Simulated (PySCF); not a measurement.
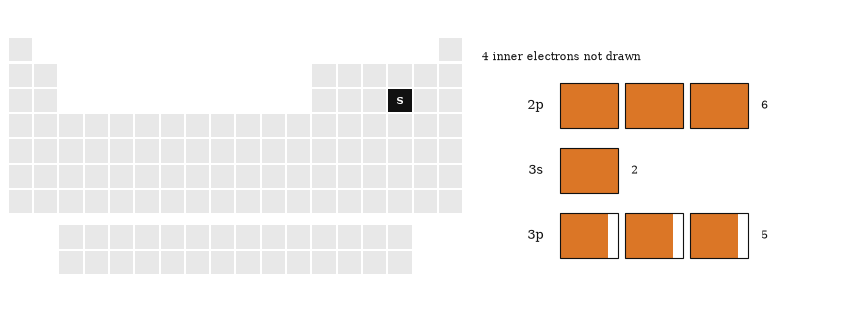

*Left, the place of sulfur in the periodic table; right, the outer shells of the nominal configuration: a box for each of the 2l + 1 orbitals, shaded by the share of the shell that is filled, with the electron count at the right.*

S⁻: atomic calculation

- system: S⁻, configuration 1s2 2s2 2p6 3s2 3p5, multiplicity 2.
- method: unrestricted wB97X-V, def2-TZVPPD, non-relativistic, point nucleus (PySCF)

## Input
```python
from pyscf import gto, scf, dft, mp, cc
import basis_set_exchange as bse
mol = gto.M(atom="S 0 0 0", charge=-1, spin=1, symmetry="D2h",
            basis=gto.basis.parse(bse.get_basis("def2-TZVPPD", elements=["S"], fmt="nwchem")))
mf = dft.UKS(mol, xc="WB97X_V")
mf.irrep_nelec = {'Ag': (3, 3), 'B1u': (2, 2), 'B2u': (2, 2), 'B3u': (2, 1)}
mf.kernel()
```

The script is an equivalent of what the driver set up; the driver started from orbitals of its own, so the log can be shorter than this script's would be, and it computed the properties (radii, ⟨L²⟩, response) afterwards. It held the occupations shell by shell, which the script's counts by irreducible representation don't always enforce.

Hardware: 1 CPU thread, shared host.

## Output (extracts)
```
damping factor = 0
level_shift factor = 0
DIIS = <class 'pyscf.scf.diis.CDIIS'>
diis_start_cycle = 1
diis_space = 10
diis_damp = 0
SCF conv_tol = 1e-09
SCF conv_tol_grad = None
number electrons alpha = 9  beta = 8
XC functionals = WB97X_V
    N. Mardirossian and M. Head-Gordon.,  Phys. Chem. Chem. Phys. 16, 9904-9924 (2014)
NLC functional = WB97X_V
cycle= 1 E= -398.126570544368  delta_E= -0.00626  |g|= 0.0167  |ddm|= 0.0794
cycle= 2 E= -398.126797911929  delta_E= -0.000227  |g|= 0.00667  |ddm|= 0.0227
cycle= 3 E= -398.126836248803  delta_E= -3.83e-05  |g|= 0.00346  |ddm|= 0.0107
cycle= 4 E= -398.126847077381  delta_E= -1.08e-05  |g|= 0.000925  |ddm|= 0.00439
cycle= 5 E= -398.126849908977  delta_E= -2.83e-06  |g|= 0.000358  |ddm|= 0.00292
cycle= 6 E= -398.126850511079  delta_E= -6.02e-07  |g|= 8.46e-05  |ddm|= 0.00176
cycle= 7 E= -398.126850539736  delta_E= -2.87e-08  |g|= 4.85e-06  |ddm|= 0.000472
cycle= 8 E= -398.126850539797  delta_E= -6.12e-11  |g|= 1.32e-06  |ddm|= 1.79e-05
converged SCF energy = -398.126850539797  <S^2> = 0.7541542  2S+1 = 2.0041499
```

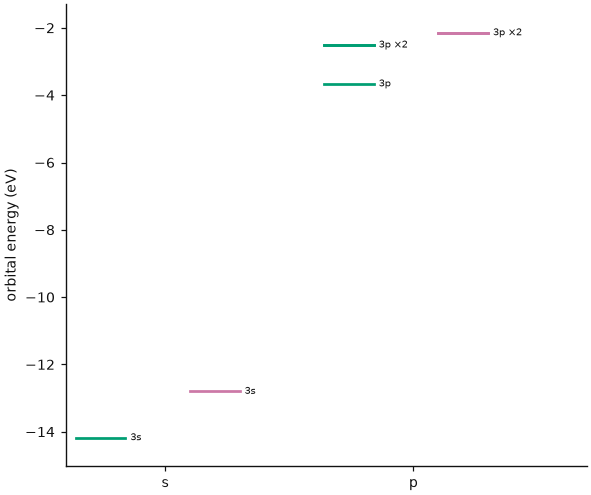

*Orbital energies of the mean field, from the top down to −14.2 eV, by angular momentum, α spin at the left of each column and β at the right; ×n counts the orbitals under one label.*

The highest filled orbital is 3p β at −2.14 eV, the lowest empty one p β at 4.65 eV.

## Results in brief

| quantity | value |
| --- | --- |
| outcome | converged |
| total energy | −398.126851 hartree |
| kinetic energy | 397.440284 hartree |
| ⟨S²⟩ | 0.754 |
| ⟨L²⟩ | 2.02 |
| SCF iterations | 8 |
| CPU time | 0.83 s (integrals apart) |
